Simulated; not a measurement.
## WSi2P4 monolayer: dipole of the cell against applied field, fitted and tested on a withheld row

System: WSi2P4 monolayer, 4 P, 2 Si and 1 W in the cell. Cell as run: a = 3.387, b = 3.387, c = 27.428 Å, angles 90.0, 90.0, 120.0°, 7 atoms. From the study “WSi2P4 monolayer in a perpendicular field”.

Method: plane-wave DFT, PBEsol-D3(BJ), built-in PAW; response to a field along the normal, atoms held. Semilocal functionals give gaps that are too small, and excitons are not included. The outer anions sit over the metal atoms, one of several polytypes of such layers and not the lowest for every compound.

Results; the value marked ? is withheld:

```
applied field (V/Å)  dipole of the cell (e·Å)
               -0.2                   -0.1240
               -0.1                   -0.0620
                  0                    0.0000
                0.1                         ?
                0.2                    0.1240
               0.35                    0.2171
```

Fit the rows given and predict the dipole of the cell at applied field = 0.1 V/Å.

**Law.** In a weak field the induced dipole is proportional to the field, so the points should lie on a straight line whose intercept is the permanent dipole. In symbols, p = c0 + c1 F, with dipole of the cell in e·Å.

**Fit.** Least squares on 5 rows: the means are 0.05 for F and 0.03102 for the value; the sums about the means are Sxx = 0.2 and Sxy = 0.12403. So c1 = Sxy/Sxx = 0.62015 and c0 = 0.03102 − c1 × 0.05 = 1.2500e-5.

```
applied field (V/Å)  computed       fit  computed − fit
               -0.2   -0.1240  -0.12402         0.00002
               -0.1   -0.0620  -0.06200         0.00000
                  0    0.0000   0.00001        -0.00001
                0.2    0.1240   0.12404        -0.00004
               0.35    0.2171   0.21706         0.00004
```

The slope, 0.62 e Å²/V, is the response of the cell; times 14.40 eV Å it is a polarisability volume α of 8.93 Å³. Over the cell's area of 9.935 Å², 4πα/A = 11.3 Å, which in a slab model is d (1 − 1/ε).

**Prediction.** At applied field = 0.1 V/Å the law predicts 0.06203 e·Å. The computed value is 0.0620 e·Å, within one unit of its last digit of the prediction. The row lies between fitted rows, so this is an interpolation. The miss is of the size of the rounding of the printed values.

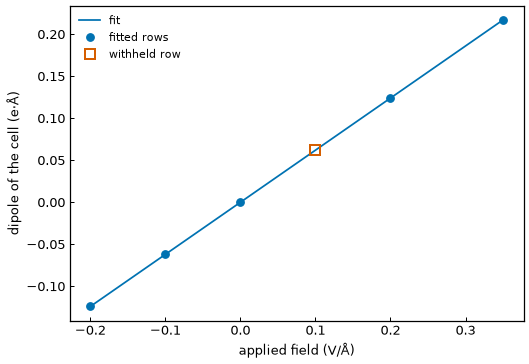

The rows, the fitted law and the withheld row.

Measured cost of this study's runs, whether or not they are used above (PBEsol-D3(BJ), Si2P4W, 7 atoms, k-mesh 18×18×1, cutoff 420 eV), all on 4 threads of Arm Neoverse N1, shared host:

| run | runs | wall time |
| --- | --- | --- |
| SCF, bands and DOS | 2 | 70 to 72 s each |
| SCF and bands | 4 | 42 to 46 s each |

[Logs are printed without paths, hosts, clocks, repeated set-up lines and the standing remarks that a program may print on its own settings, such as how far it seeks lower states.]

[Hosts, paths, dates, database ids (printed as entryN), source tags and the programs' standing remarks are cut or masked in the printed files.]

[Maps of the electrostatic potential energy from the program leave out the sawtooth potential of an applied field or a dipole correction, so their vacuum need not be flat; planar profiles and work functions include it.]
